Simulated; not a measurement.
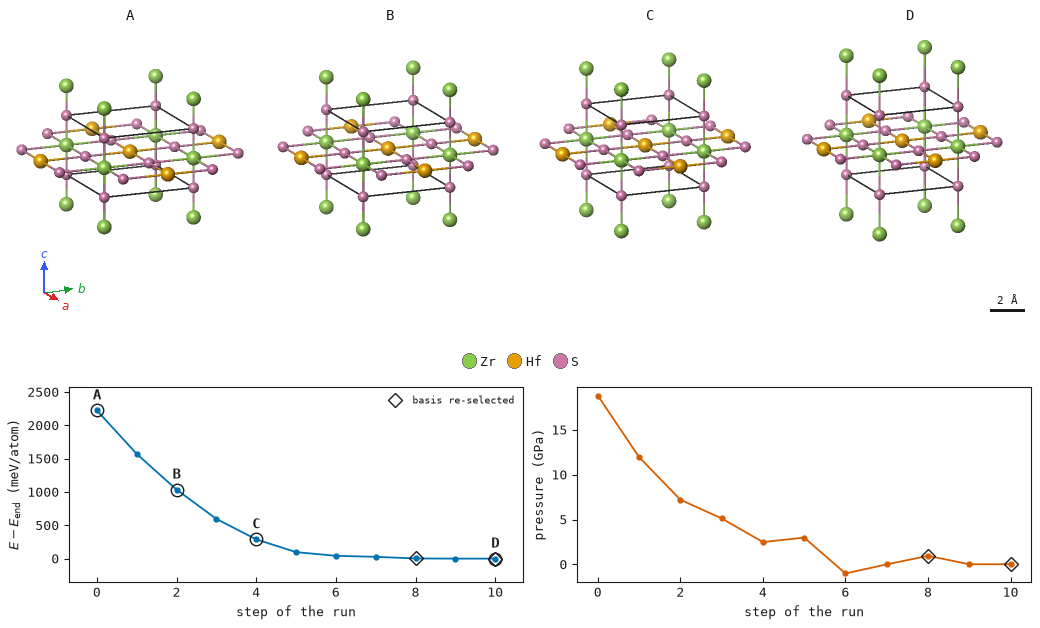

Frames of a relaxation of crystalline HfZrS₃ (a generated structure, set up in P4/mmm) (coarse preliminary run), marked on the history of the run. The picture is a ball-and-stick view of the cell of the calculation, seen slightly off an axis.

Theory: DFT PBE, scalar-relativistic, plane waves, PAW.

Input file:
```yaml
crystal:
  lattice:
    - [5.82022242, 0.0, 0.0]
    - [0.0, 5.82022242, 0.0]
    - [0.0, 0.0, 3.67551502]
  atoms:
    - { symbol: Zr, position: [0.0, 0.0, 0.5] }
    - { symbol: Hf, position: [0.5, 0.5, 0.5] }
    - { symbol: S, position: [0.0, 0.5, 0.5] }
    - { symbol: S, position: [0.5, 0.0, 0.5] }
    - { symbol: S, position: [0.0, 0.0, 0.0] }
basis:
  ecutwfc: 420
kpoints:
  mp_grid: { grid: [4, 4, 6] }
hamiltonian:
  xc: pbe
scf:
  occupations: { method: gaussian, width: 0.1 }
  lower_state_search: "off"
output:
  forces: true
  stress: true
  eigenvalues: true
relax:
  adjacent_minimum: "off"
  f_tol: 0.04
  max_steps: 70
  cell: { stress_tol: 0.4 }
```

Launched with:
```bash
dft run input.yaml --threads 1 --pin off --max-ram 2560MiB --backend cpu --events-out ev --progress --plain --runs-dir out
```

Describe the path.

After 8 accepted moves (10 points after the start) the energy has fallen by 2223 meV per atom. All forces vanish by symmetry, so only the cell relaxes. The pressure goes from 18.81 to 0.01 GPa. At 2 points the geometry stayed and the basis and grid were re-selected for the new cell (energy shift of 24.0 meV per atom at most each time). No atom moves by more than 0.005 Å relative to the cell. Cell: a = b 5.820 → 5.105 Å (−12.3 %), c 3.676 → 4.918 Å (+33.8 %). Volume +2.9 %. Among the contacts that change: Zr1–S5 1.838 → 2.459 Å, Zr1–S3 2.910 → 2.552 Å, Hf2–S3 2.910 → 2.552 Å. The space group stays P4/mmm (No. 123). Energy changes below include the shifts from bases selected anew. From step 0 to 2: volume +3.4 %, energy −1188 meV per atom. From step 2 to 4: volume −1.2 %, energy −746 meV per atom. From step 4 to 10: volume +0.7 %, energy −289 meV per atom.

```
step  E − E(0), meV/atom  pressure, GPa  volume, Å³/atom                      note
   0                0.00          18.81           24.902                          
   1             -652.16          11.96           25.538                          
   2            -1188.22           7.21           25.758                          
   3            -1627.47           5.12           25.634                          
   4            -1934.25           2.48           25.451                          
   5            -2125.60           2.98           24.702                          
   6            -2180.74          -1.01           25.639                          
   7            -2196.26           0.00           25.302                          
   8            -2220.27           0.95           25.302  same geometry, new basis
   9            -2222.96           0.01           25.631                          
  10            -2223.00           0.01           25.631  same geometry, new basis
```

The PBE cell relaxation behind this (5 atoms in its input) took 98 s (wall time) on one thread of Arm Neoverse V1, with a peak memory of 0.44 GiB. The host was shared, so the time is rough. The program was a development build.
